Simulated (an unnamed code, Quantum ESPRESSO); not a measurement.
# Work function of Pt(100), 5 layers, one monolayer of P on bridge sites, part 3 of 6

Aim: the work function of each face of Pt(100), 5 layers, one monolayer of P on bridge sites, and how it moves with functional, pseudopotentials and boundary condition.

Quantum ESPRESSO 7.5; plane-wave DFT, PBE, GBRV ultrasoft pseudopotentials; geometry and cross-check by the unnamed code with PAW datasets.

So far. Step 4 (Potential by pp.x): The vacuum is flat to 0.1 meV/Å, so its level is well defined. Inside the slab the curve depends on the local part of the pseudopotentials; only the vacuum level has a meaning of its own. Step 5 (Planar and running averages): Where the running mean is not flat inside, average.x's window, rounded to the grid, doesn't match the spacings there.

## 6. Valence density

The density shows how far the electrons spill into the vacuum.

The input, rho.in:

```
&inputpp
  prefix = 'scf'
  outdir = './out'
  filplot = 'rho.dat'
  plot_num = 0
/
```

Command:

```sh
OMP_NUM_THREADS=1 mpirun -n 4 pp.x -in rho.in > rho.out
```

Output:

```text
[banner, memory and clock lines left out]
Program POST-PROC v.7.5 starts

          URL

     ./out/scf.save/

     IMPORTANT: XC functional enforced from input :
     Exchange-correlation= PBE
                           (   1   4   3   4   0   0   0)
     Any further DFT definition will be discarded
     Please, verify this is what you really want

     negative rho (up, down):  8.952E-01 0.000E+00

     Adding external electric field

     Computed dipole along edir(3) :
        Dipole                0.0604 Ry au,          0.1536 Debye
        Dipole field          0.0005 Ry au,

        Potential amp.       -0.0532 Ry
        Total length         48.6914 bohr

     Calling punch_plot, plot_num =   0
     Writing data to file  rho.dat
     Message from routine chdens:
     namelist plot not found or invalid, exiting
```

Numbers from this step:

- electrons by integration: 85.00 e

The valence density, planar mean oscillates, so the rows of the table below give means over windows of 2.5 Å about each position, cut where the curve ends. Its maxima inside the range that stand out by 2 % of the span (Å: e/Å³): 8.1: 1.56, 8.5: 1.58, 10.1: 1.58, 10.5: 1.58, 12.0: 1.58, 12.4: 1.58, 14.0: 1.57, 14.4: 1.57, 16.1: 1.57, 16.6: 1.58. Its minima: 8.3: 1.48, 9.3: 0.439, 10.3: 1.51, 11.3: 0.445, 12.2: 1.50, 13.2: 0.396, 14.2: 1.50, 15.3: 0.338, 16.3: 1.50.

Mean over planes. Table of valence density, planar mean by z; means over each step:

| z (Å) | valence density, planar mean (e/Å³) |
| --- | --- |
| 2.5 | 0 |
| 5.0 | 0.00130 |
| 7.5 | 0.683 |
| 10.0 | 0.983 |
| 12.5 | 0.957 |
| 15.0 | 1.05 |
| 17.5 | 0.687 |
| 20.0 | 0.0647 |
| 22.5 | 4.7e-5 |

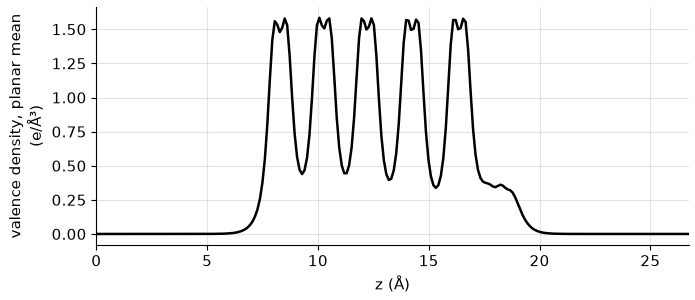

Valence density, planar mean, plotted against z.

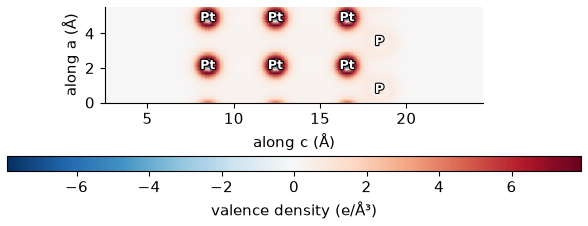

Valence density in the ca plane at fractional y = 0.000, with atoms of Pt and P within 0.2 Å of it. It is the smooth field of the valence electrons, not physical close to the nuclei. The map starts off the cell's origin, so that atoms lie inside it. The far vacuum is left out of the map.

The density integrates to 85.000 electrons, as the 85 of the input ask.

## 7. Projections on atomic orbitals

projwfc.x splits the states by atom and orbital; the spilling says how much the atomic basis misses.

The input, pdos.in:

```
&projwfc
  prefix = 'scf'
  outdir = './out'
  filpdos = 'pdos'
  Emin = -1.991
  Emax = 10.009
  DeltaE = 0.1
  ngauss = 0
  degauss = 0.01
/
```

Command:

```sh
OMP_NUM_THREADS=1 mpirun -n 4 projwfc.x -in pdos.in > pdos.out
```

Output:

```text
[banner, memory and clock lines left out]
Program PROJWFC v.7.5 starts

          URL

     ./out/scf.save/

     IMPORTANT: XC functional enforced from input :
     Exchange-correlation= PBE
                           (   1   4   3   4   0   0   0)
     Any further DFT definition will be discarded
     Please, verify this is what you really want

     negative rho (up, down):  8.952E-01 0.000E+00

     Adding external electric field

     Computed dipole along edir(3) :
        Dipole                0.0604 Ry au,          0.1536 Debye
        Dipole field          0.0005 Ry au,

        Potential amp.       -0.0532 Ry
        Total length         48.6914 bohr

     Gaussian broadening (read from input): ngauss,degauss=   0    0.010000

     Calling projwave ....
     one sub-group per band group will be used

     linear algebra parallelized on   4 procs

  Problem Sizes
  natomwfc =           64
  nx       =           32
  nbnd     =           52
  nkstot   =           52
  npwx     =         1588
  nkb      =          108

     Atomic states used for projection
     (read from pseudopotential files):

     state #   1: atom   1 (Pt ), wfc  1 (l=1 m= 1)
     state #   2: atom   1 (Pt ), wfc  1 (l=1 m= 2)
     state #   3: atom   1 (Pt ), wfc  1 (l=1 m= 3)
     state #   4: atom   1 (Pt ), wfc  2 (l=2 m= 1)
     state #   5: atom   1 (Pt ), wfc  2 (l=2 m= 2)
     state #   6: atom   1 (Pt ), wfc  2 (l=2 m= 3)
     state #   7: atom   1 (Pt ), wfc  2 (l=2 m= 4)
     state #   8: atom   1 (Pt ), wfc  2 (l=2 m= 5)
     state #   9: atom   1 (Pt ), wfc  3 (l=0 m= 1)
     state #  10: atom   1 (Pt ), wfc  4 (l=1 m= 1)
     state #  11: atom   1 (Pt ), wfc  4 (l=1 m= 2)
     state #  12: atom   1 (Pt ), wfc  4 (l=1 m= 3)
     state #  13: atom   2 (Pt ), wfc  1 (l=1 m= 1)
     state #  14: atom   2 (Pt ), wfc  1 (l=1 m= 2)
     state #  15: atom   2 (Pt ), wfc  1 (l=1 m= 3)
     state #  16: atom   2 (Pt ), wfc  2 (l=2 m= 1)
     state #  17: atom   2 (Pt ), wfc  2 (l=2 m= 2)
     state #  18: atom   2 (Pt ), wfc  2 (l=2 m= 3)
     state #  19: atom   2 (Pt ), wfc  2 (l=2 m= 4)
     state #  20: atom   2 (Pt ), wfc  2 (l=2 m= 5)
     state #  21: atom   2 (Pt ), wfc  3 (l=0 m= 1)
     state #  22: atom   2 (Pt ), wfc  4 (l=1 m= 1)
     state #  23: atom   2 (Pt ), wfc  4 (l=1 m= 2)
     state #  24: atom   2 (Pt ), wfc  4 (l=1 m= 3)
     state #  25: atom   3 (Pt ), wfc  1 (l=1 m= 1)
     state #  26: atom   3 (Pt ), wfc  1 (l=1 m= 2)
     state #  27: atom   3 (Pt ), wfc  1 (l=1 m= 3)
     state #  28: atom   3 (Pt ), wfc  2 (l=2 m= 1)
     state #  29: atom   3 (Pt ), wfc  2 (l=2 m= 2)
     state #  30: atom   3 (Pt ), wfc  2 (l=2 m= 3)
     state #  31: atom   3 (Pt ), wfc  2 (l=2 m= 4)
     state #  32: atom   3 (Pt ), wfc  2 (l=2 m= 5)
     state #  33: atom   3 (Pt ), wfc  3 (l=0 m= 1)
     state #  34: atom   3 (Pt ), wfc  4 (l=1 m= 1)
     state #  35: atom   3 (Pt ), wfc  4 (l=1 m= 2)
     state #  36: atom   3 (Pt ), wfc  4 (l=1 m= 3)
     state #  37: atom   4 (Pt ), wfc  1 (l=1 m= 1)
     state #  38: atom   4 (Pt ), wfc  1 (l=1 m= 2)
     state #  39: atom   4 (Pt ), wfc  1 (l=1 m= 3)
     state #  40: atom   4 (Pt ), wfc  2 (l=2 m= 1)
     state #  41: atom   4 (Pt ), wfc  2 (l=2 m= 2)
     state #  42: atom   4 (Pt ), wfc  2 (l=2 m= 3)
     state #  43: atom   4 (Pt ), wfc  2 (l=2 m= 4)
     state #  44: atom   4 (Pt ), wfc  2 (l=2 m= 5)
     state #  45: atom   4 (Pt ), wfc  3 (l=0 m= 1)
     state #  46: atom   4 (Pt ), wfc  4 (l=1 m= 1)
     state #  47: atom   4 (Pt ), wfc  4 (l=1 m= 2)
     state #  48: atom   4 (Pt ), wfc  4 (l=1 m= 3)
     state #  49: atom   5 (Pt ), wfc  1 (l=1 m= 1)
     state #  50: atom   5 (Pt ), wfc  1 (l=1 m= 2)
     state #  51: atom   5 (Pt ), wfc  1 (l=1 m= 3)
     state #  52: atom   5 (Pt ), wfc  2 (l=2 m= 1)
     state #  53: atom   5 (Pt ), wfc  2 (l=2 m= 2)
     state #  54: atom   5 (Pt ), wfc  2 (l=2 m= 3)
     state #  55: atom   5 (Pt ), wfc  2 (l=2 m= 4)
     state #  56: atom   5 (Pt ), wfc  2 (l=2 m= 5)
     state #  57: atom   5 (Pt ), wfc  3 (l=0 m= 1)
     state #  58: atom   5 (Pt ), wfc  4 (l=1 m= 1)
     state #  59: atom   5 (Pt ), wfc  4 (l=1 m= 2)
     state #  60: atom   5 (Pt ), wfc  4 (l=1 m= 3)
     state #  61: atom   6 (P  ), wfc  1 (l=0 m= 1)
     state #  62: atom   6 (P  ), wfc  2 (l=1 m= 1)
     state #  63: atom   6 (P  ), wfc  2 (l=1 m= 2)
     state #  64: atom   6 (P  ), wfc  2 (l=1 m= 3)

[... projections of each state ...]
Lowdin Charges:

     Atom #   1: total charge =  15.9682, s =  0.4482,
     Atom #   1: total charge =  15.9682, p =  6.7860, pz=  2.1804, px=  2.3047, py=  2.3010,
     Atom #   1: total charge =  15.9682, d =  8.7340, dz2=  1.8481, dxz=  1.7444, dyz=  1.7469, dx2-y2=  1.5911, dxy=  1.8036,
     Atom #   2: total charge =  16.0087, s =  0.3536,
     Atom #   2: total charge =  16.0087, p =  7.0278, pz=  2.3631, px=  2.3322, py=  2.3325,
     Atom #   2: total charge =  16.0087, d =  8.6272, dz2=  1.8266, dxz=  1.6434, dyz=  1.6406, dx2-y2=  1.6744, dxy=  1.8421,
     Atom #   3: total charge =  15.9928, s =  0.3502,
     Atom #   3: total charge =  15.9928, p =  6.9963, pz=  2.3351, px=  2.3325, py=  2.3287,
     Atom #   3: total charge =  15.9928, d =  8.6462, dz2=  1.8080, dxz=  1.6727, dyz=  1.6819, dx2-y2=  1.6612, dxy=  1.8225,
     Atom #   4: total charge =  16.0606, s =  0.3643,
     Atom #   4: total charge =  16.0606, p =  6.9955, pz=  2.3308, px=  2.3289, py=  2.3358,
     Atom #   4: total charge =  16.0606, d =  8.7007, dz2=  1.7975, dxz=  1.7294, dyz=  1.7019, dx2-y2=  1.6208, dxy=  1.8512,
     Atom #   5: total charge =  16.3338, s =  0.4514,
     Atom #   5: total charge =  16.3338, p =  7.1591, pz=  2.4211, px=  2.3859, py=  2.3521,
     Atom #   5: total charge =  16.3338, d =  8.7233, dz2=  1.7261, dxz=  1.5839, dyz=  1.8302, dx2-y2=  1.6816, dxy=  1.9015,
     Atom #   6: total charge =   4.5170, s =  1.5239,
     Atom #   6: total charge =   4.5170, p =  2.9930, pz=  1.1215, px=  0.8905, py=  0.9810,
     Atom #   6: total charge =   4.5170, d =  0.0000, dz2=  0.0000, dxz=  0.0000, dyz=  0.0000, dx2-y2=  0.0000, dxy=  0.0000,
     Spilling Parameter:   0.0014
```

Numbers from this step:

* spilling of the projection: 0.0014

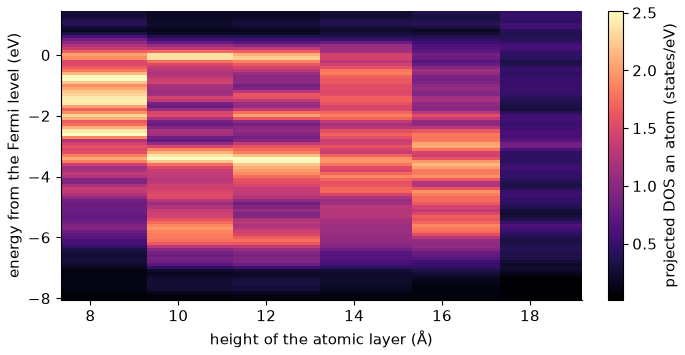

Projected DOS an atom over height of the atomic layer and energy from the Fermi level. Columns are the atomic layers from the bottom up.

The atomic orbitals miss 0.1 % of the occupied states; for empty states the projections can miss much more.

## 8. Ground state: open boundaries by the effective screening medium

Open boundaries by another road: assume_isolated = 'esm' with bc1, the slab centred on z = 0.

The input, esm.in:

```
&control
  prefix = 'esm'
  outdir = './out'
  pseudo_dir = './pseudo'
  calculation = 'scf'
  tprnfor = .true.
/
&system
  ibrav = 0
  nat = 6
  ntyp = 2
  ecutwfc = 40
  ecutrho = 200
  occupations = 'smearing'
  smearing = 'mv'
  degauss = 0.02
  assume_isolated = 'esm'
  esm_bc = 'bc1'
/
&electrons
  conv_thr = 1e-07
  mixing_beta = 0.4
  electron_maxstep = 120
  mixing_mode = 'local-TF'
/
ATOMIC_SPECIES
  Pt  195.0840  pt_pbe_v1.4.uspp.F.UPF
  P   30.9738  p_pbe_v1.5.uspp.F.UPF
CELL_PARAMETERS angstrom
  2.77185858230000 0.00000000000000 0.00000000000000
  0.00000000000000 2.77185858230000 0.00000000000000
  0.00000000000000 0.00000000000000 26.84000000000000
ATOMIC_POSITIONS crystal
  Pt  0.000000000000 0.000000000000 -0.185317790332
  Pt  0.500000000000 0.500000000000 -0.112292455032
  Pt  0.000000000000 0.000000000000 -0.039267119732
  Pt  0.500000000000 0.500000000000 0.036327249088
  Pt  0.000000000000 0.000000000000 0.115488657609
  P   0.500000000000 0.000000000000 0.185317790332
K_POINTS automatic
  10 10 1 0 0 0
```

Command:

```sh
OMP_NUM_THREADS=1 mpirun -n 4 pw.x -nk 4 -in esm.in > esm.out
```

Output:

```text
[banner, memory and clock lines left out]
Program PWSCF v.7.5 starts
[citation notice left out]

[...]
Message from routine setup:
[...]
bravais-lattice index     =            0
     lattice parameter (alat)  =       5.2381  a.u.
     unit-cell volume          =    1391.6219 (a.u.)^3
     number of atoms/cell      =            6
     number of atomic types    =            2
     number of electrons       =        85.00
     number of Kohn-Sham states=           52
     kinetic-energy cutoff     =      40.0000  Ry
     charge density cutoff     =     200.0000  Ry
     scf convergence threshold =      1.0E-07
     mixing beta               =       0.4000
     number of iterations used =            8  local-TF  mixing
     Exchange-correlation=  SLA  PW   PBX  PBC
                           (   1   4   3   4   0   0   0)

     Effective Screening Medium Method
     Boundary Conditions: Vacuum-Slab-Vacuum
     total charge in unit cell        =   0.0000
     grid points for fit at edges     =        4

[...]
PseudoPot. # 1 for Pt read from file:
     ./pseudo/pt_pbe_v1.4.uspp.F.UPF
     Pseudo is Ultrasoft + core correction, Zval = 16.0
     Generated by new atomic code, or converted to UPF format
     Using radial grid of  985 points,  6 beta functions with:
                l(1) =   0
                l(2) =   0
                l(3) =   1
                l(4) =   1
                l(5) =   2
                l(6) =   2
     Q(r) pseudized with  8 coefficients,  rinner =    1.300   1.300   1.300
                                                       1.300   1.300

     PseudoPot. # 2 for P  read from file:
     ./pseudo/p_pbe_v1.5.uspp.F.UPF
     Pseudo is Ultrasoft + core correction, Zval =  5.0
     Generated by new atomic code, or converted to UPF format
     Using radial grid of  903 points,  6 beta functions with:
                l(1) =   0
                l(2) =   0
                l(3) =   1
                l(4) =   1
                l(5) =   2
                l(6) =   2
     Q(r) pseudized with  8 coefficients,  rinner =    1.300   1.300   1.300
                                                       1.300   1.300

     atomic species   valence    mass     pseudopotential
     Pt               16.00   195.08400     Pt( 1.00)
     P                 5.00    30.97380     P ( 1.00)

      4 Sym. Ops. (no inversion) found

[...]
number of k points=    36  Marzari-Vanderbilt smearing, width (Ry)=  0.0200
[...]
Dense  grid:    66601 G-vectors     FFT dimensions: (  24,  24, 240)

     Smooth grid:    47617 G-vectors     FFT dimensions: (  24,  24, 216)

     Initial potential from superposition of free atoms

     starting charge      82.4998, renormalised to      85.0000

     negative rho (up, down):  9.611E-01 0.000E+00
     Starting wfcs are   64 randomized atomic wfcs

     Self-consistent Calculation

     iteration #  1     ecut=    40.00 Ry     beta= 0.40
     Davidson diagonalization with overlap
     c_bands:  5 eigenvalues not converged
     c_bands:  2 eigenvalues not converged
     c_bands:  1 eigenvalues not converged
     c_bands:  2 eigenvalues not converged
     c_bands:  2 eigenvalues not converged
     ethr =  1.00E-02,  avg # of iterations = 12.5

     negative rho (up, down):  9.792E-01 0.000E+00

     total energy              =   -1057.22087130 Ry
     estimated scf accuracy    <     384.44079855 Ry

     iteration #  2     ecut=    40.00 Ry     beta= 0.40
[...]
negative rho (up, down):  9.287E-01 0.000E+00

[...]
total energy              =   -1068.25870385 Ry
     estimated scf accuracy    <      24.20546196 Ry

     iteration #  3     ecut=    40.00 Ry     beta= 0.40
[...]
negative rho (up, down):  9.024E-01 0.000E+00

[...]
total energy              =   -1068.59056585 Ry
     estimated scf accuracy    <       1.38970907 Ry

     iteration #  4     ecut=    40.00 Ry     beta= 0.40
[...]
c_bands:  4 eigenvalues not converged
     c_bands:  3 eigenvalues not converged
     c_bands:  3 eigenvalues not converged
     c_bands:  1 eigenvalues not converged
     c_bands:  3 eigenvalues not converged
     c_bands:  2 eigenvalues not converged
[...]
negative rho (up, down):  9.006E-01 0.000E+00

[...]
total energy              =   -1068.96035082 Ry
     estimated scf accuracy    <       5.34778942 Ry

     iteration #  5     ecut=    40.00 Ry     beta= 0.40
[...]
negative rho (up, down):  9.019E-01 0.000E+00

[...]
total energy              =   -1068.80815177 Ry
     estimated scf accuracy    <       2.55296699 Ry

     iteration #  6     ecut=    40.00 Ry     beta= 0.40
[...]
negative rho (up, down):  8.942E-01 0.000E+00

[...]
total energy              =   -1068.73327453 Ry
     estimated scf accuracy    <       1.21130828 Ry

[...]
iteration # 35     ecut=    40.00 Ry     beta= 0.40
[...]
negative rho (up, down):  8.965E-01 0.000E+00

[...]
total energy              =   -1068.92404388 Ry
     estimated scf accuracy    <       0.00000860 Ry

     iteration # 36     ecut=    40.00 Ry     beta= 0.40
[...]
negative rho (up, down):  8.965E-01 0.000E+00

[...]
total energy              =   -1068.92397665 Ry
     estimated scf accuracy    <       0.00000037 Ry

     iteration # 37     ecut=    40.00 Ry     beta= 0.40
[...]
negative rho (up, down):  8.965E-01 0.000E+00

[...]
total energy              =   -1068.92400407 Ry
     estimated scf accuracy    <       0.00000049 Ry

     iteration # 38     ecut=    40.00 Ry     beta= 0.40
[...]
negative rho (up, down):  8.965E-01 0.000E+00

[...]
End of self-consistent calculation

          k = 0.0000 0.0000 0.0000 (  6007 PWs)   bands (ev):

   -58.5086 -58.2525 -58.2315 -58.0588 -58.0244 -58.0190 -58.0184 -57.9186
   -57.9152 -57.7538 -57.7013 -57.6822 -57.3789 -57.3776 -57.2982 -18.4655
   -14.8540 -13.5675 -12.4422 -12.0563 -11.6586 -11.5827 -11.1598 -10.5855
    -9.8254  -9.2507  -9.0009  -8.8482  -8.6824  -8.4992  -8.1030  -7.9374
    -7.7060  -7.3979  -7.2374  -7.1480  -6.6648  -6.3586  -6.2447  -6.1614
    -6.0848  -6.0074  -5.5290  -5.2256  -5.1409  -5.1240  -3.9284  -1.2622
    -1.1916  -1.0247  -0.4464   0.2073

          k = 0.0000 0.1000 0.0000 (  5981 PWs)   bands (ev):

   -58.5061 -58.2474 -58.2295 -58.0841 -58.0659 -58.0142 -58.0014 -57.9412
   -57.9182 -57.7518 -57.7235 -57.6809 -57.4008 -57.3773 -57.2962 -18.3098
   -14.6001 -13.3539 -12.2731 -11.8898 -11.4775 -11.4072 -10.9468 -10.4336
    -9.7330  -9.1415  -9.0161  -8.7911  -8.7885  -8.4833  -8.4487  -8.2705
    -7.6464  -7.5550  -7.2040  -7.0613  -6.7570  -6.7423  -6.5587  -6.4314
    -5.9932  -5.8110  -5.7539  -5.3741  -5.0555  -4.8779  -2.8893  -2.6126
    -0.9675  -0.9159  -0.2413   0.4287

[...]
the Fermi energy is    -5.2957 ev

!    total energy              =   -1068.92398242 Ry
     estimated scf accuracy    <       0.00000007 Ry
     smearing contrib. (-TS)   =      -0.00117841 Ry
     internal energy E=F+TS    =   -1068.92280402 Ry

     The total energy is F=E-TS. E is the sum of the following terms:
     one-electron contribution =   22410.35691696 Ry
     hartree contribution      =  -11213.64071988 Ry
     xc contribution           =    -290.32361664 Ry
     ewald contribution        =  -11975.31538447 Ry

     convergence has been achieved in  38 iterations

     negative rho (up, down):  8.965E-01 0.000E+00

     Forces acting on atoms (cartesian axes, Ry/au):

     atom    1 type  1   force =     0.00000000    0.00000000   -0.00240757
     atom    2 type  1   force =     0.00000000    0.00000000   -0.01200770
     atom    3 type  1   force =     0.00000000    0.00000000    0.01553665
     atom    4 type  1   force =     0.00000000    0.00000000   -0.00068845
     atom    5 type  1   force =     0.00000000    0.00000000    0.00112777
     atom    6 type  2   force =     0.00000000    0.00000000   -0.00147251

     Total force =     0.019882     Total SCF correction =     0.001308

[...]
```

This step gave:

```
free energy                                                    : -14543.4517 eV
Fermi energy                                                   : -5.296 eV
vacuum line at the lower end of the cell, over the Fermi level : 5.667 eV
vacuum line at the upper end of the cell, over the Fermi level : 4.924 eV
```

The potential energy, planar mean oscillates, so the rows of the table below give means over windows of 2.02 Å about each position, cut where the curve ends. Its maxima inside the range that stand out by 2 % of the span (Å: eV): -4.0: -2.36, -2.0: -2.64, 0.0: -1.83, 2.0: -1.11, 4.0: -2.71. Its minima: -4.9: -20.9, -3.0: -21.4, -1.0: -21.3, 1.0: -21.1, 3.1: -21.4, 4.9: -16.4.

Electrostatic potential energy of an electron; zero at the Fermi level. Table of potential energy, planar mean by z; means over each step:

| z (Å) | potential energy, planar mean (eV) |
| --- | --- |
| -12.41 | 5.67 |
| -10.39 | 5.67 |
| -8.37 | 5.65 |
| -6.35 | 1.36 |
| -4.33 | -12.2 |
| -2.31 | -12.6 |
| -0.29 | -11.7 |
| 1.73 | -10.8 |
| 3.75 | -12.0 |
| 5.77 | -3.74 |
| 7.79 | 4.88 |
| 9.81 | 4.92 |
| 11.83 | 4.92 |

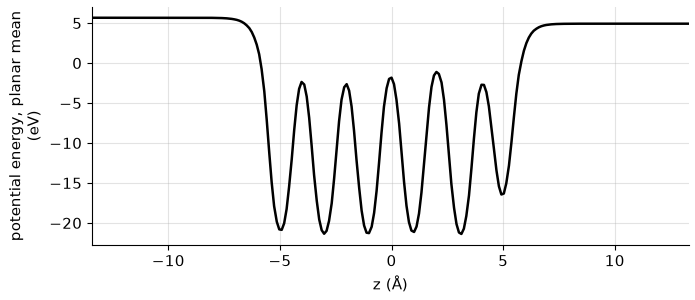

Potential energy, planar mean against z.

The vacuum levels are read from the outermost 0.7 Å of the cell on either side.

The run needed 38 iterations to bring the estimated error under 1e-07 Ry; the largest force on any atom, held or free, is 0.40 eV/Å.

The upper level is 4.924 eV against 4.919 eV from the periodic run.

(Continued in part 4 of 6.)

[Logs are printed without paths, hosts, clocks, repeated set-up lines and the standing remarks that a program may print on its own settings, such as how far it seeks lower states.]

[Hosts, paths, dates, database ids (printed as entryN), source tags and the programs' standing remarks are cut or masked in the printed files.]

[Maps of the electrostatic potential energy from the unnamed code leave out the sawtooth potential of an applied field or a dipole correction, so their vacuum need not be flat; planar profiles and work functions include it.]
